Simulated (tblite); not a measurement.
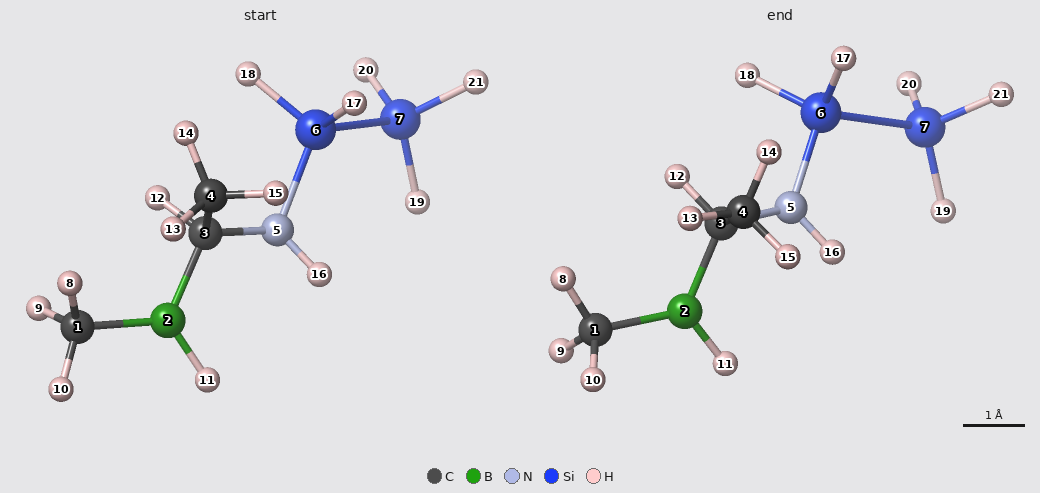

The structure of C₃H₁₄BNSi₂ before (left) and after (right) a relaxation, at one scale.

A ball-and-stick model, seen from a free direction.

All numbers below come from GFN2-xTB geometry optimisation, gas phase in tblite 0.8.0. 

### Describe what moved and what it gained.

The energy falls by 73.6 kJ/mol in 147 geometry steps. H14 moves most after the best rigid fit: 1.24 Å. Largest moves by element: H 1.24 Å, C 0.48 Å, Si 0.44 Å, N 0.41 Å, B 0.19 Å. Among the contacts that change: Si6–Si7 2.221 → 2.295 Å, N5–Si6 1.776 → 1.714 Å, C3–C4 1.503 → 1.546 Å, C1–H8 1.129 → 1.087 Å. Among the angles between lasting bonds that change: C3–N5–Si6 111.6° → 123.9°, B2–C3–H12 103.9° → 111.6°, B2–C1–H8 107.0° → 114.6°. Among other motions, groups turn about C1–B2 by about 45°, C3–C4 by about 40°. The run took 2 s on 1 thread of Arm Neoverse N1, on a shared host.
